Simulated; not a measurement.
# Relaxing 71SiO₂–17CaO–12Al₂O₃ (mol %) glass with density-functional theory

A 71SiO₂–17CaO–12Al₂O₃ (mol %) glass at 2.72 g/cm³. 74 atoms were held at 4000 K as a melt, then quenched to 300 K at 500 K/ps, with the pair potential of Pedone and co-workers (2006). After that the atoms were relaxed with LDA in the fixed cell. At this density LDA finds a pressure of −3.5 GPa: the cell would rather shrink. The plots compare the cell that the potential left with the relaxed one, as smoothed shares.

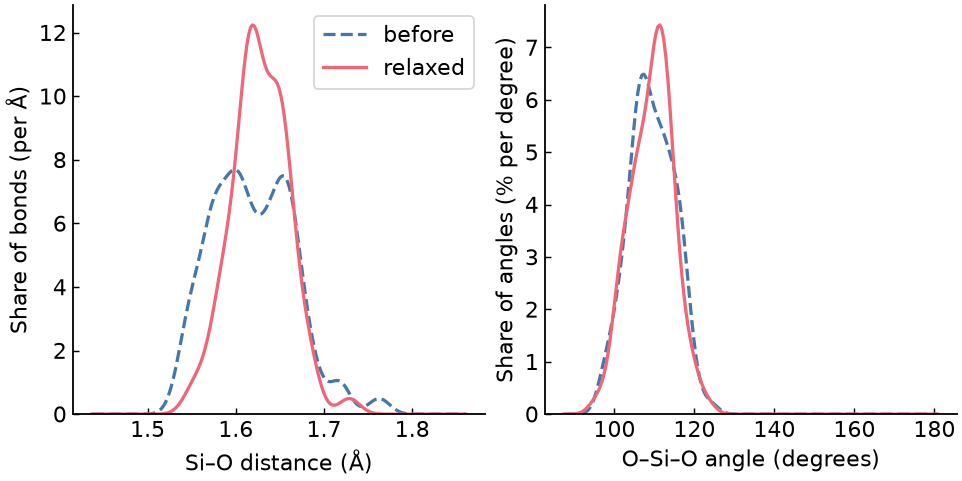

The mean Si–O bond goes from 1.619 to 1.628 Å, and its spread from 0.046 to 0.032 Å. The O–Si–O angles average 109.3° before and 109.3° after, with standard deviations of 5.6° and 5.3°. The relaxation frees 72 meV per atom; the start was a snapshot at 300 K, so about 39 meV of it is heat, and part of the first spread is thermal motion. No Si atom changes its number of O neighbours.

Values given without a source come from calculations.

What the underlying runs cost (LDA, Ca4Al6Si17O47, 74 atoms, k-mesh 1×1×1, cutoff 420 eV), all on 4 threads of Intel Xeon Platinum 8488C (Sapphire Rapids), shared host:

| run | wall time |
| --- | --- |
| SCF | 5.2 s |
| relaxation of atoms | 29 s |
